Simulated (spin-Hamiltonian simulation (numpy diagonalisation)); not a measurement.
# χT and magnetisation of Eu²⁺

Computed from a spin Hamiltonian for Eu²⁺ in a powder, as isolated centres without exchange between them. Spin S = 7/2; g = 1.9957; D = 254 MHz; E = 9.79 MHz. χ is taken as moment over field at 0.1 T.

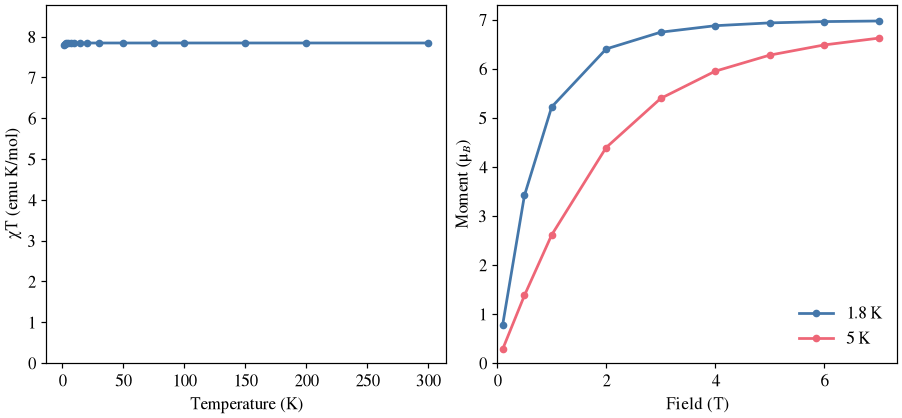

At 300 K χT is 7.844 emu K/mol, an effective moment of 7.92 μ_B. Free spins with S = 7/2 and these g values give the same: N_A μ_B² g² S(S + 1)/3k_B = 7.844. Down to 1.8 K it stays within 1 % of that value: Curie's law holds. At 1.8 K and 7 T the moment is 6.97 μ_B, close to the saturation value g S = 6.98 μ_B.
